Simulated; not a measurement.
GaAs (slab)

```
CELL_PARAMETERS angstrom
3.89700 0.00000 0.00000
-1.94850 3.37490 0.00000
0.00000 0.00000 28.00000
ATOMIC_POSITIONS crystal
Ga 0.33333 0.66667 0.51786
As 0.66667 0.33333 0.48214
```

A point of a scan over the structure, not its minimum; not relaxed (largest force 1.9 eV/Å); PAW files of the earlier set (soft_1).

Theory: DFT LDA, scalar-relativistic, plane waves, PAW.

The density is the valence pseudo-density of a PAW calculation; it isn't the true density close to the nuclei.

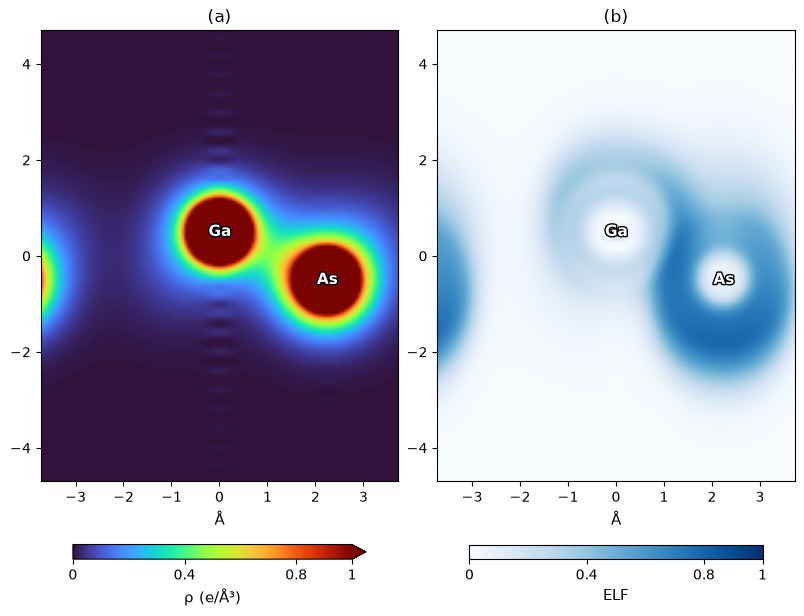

Figure 1. (a) valence pseudo-density; (b) ELF on the (110) plane of the calculation cell, a cut from vacuum to vacuum.

Question: Interpret the plot.

Answer: Atoms in the plane: Ga and As.
Ga–As (2.46 Å): ρ at the midpoint is about 0.48 e/Å³; the ELF is about 0.70 at the midpoint.
The density dies away to nearly zero in the vacuum.
The ELF also peaks beside As, away from the bonds: lone-pair regions.

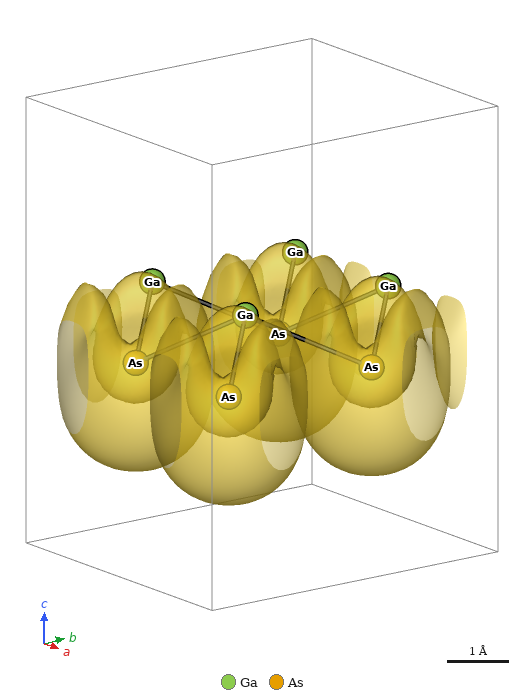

Figure 2. Isosurface of the electron localisation function at 0.6 (yellow), seen slightly off an axis. Only the valence region is drawn (cores and ρ < 0.01 e/Å³ removed). Sticks mark near contacts.

Question: What do the ELF domains correspond to?

Answer: The ELF exceeds this value in one region on As in which the atom's valence shell and bonds are merged, counted in one cell of 2 atoms. Counts are for one cell; the picture repeats the cell along the surface.

Timing: the LDA single point behind this (2 atoms in its input) took 20 s on one thread of Arm Neoverse V1, with a peak memory of 0.47 GiB. Command: `dft run input.yaml --threads 1 --pin off --max-ram 3072MiB --backend cpu --events-out ev --progress --plain --runs-dir out`. The host was shared, and the program was a development build.
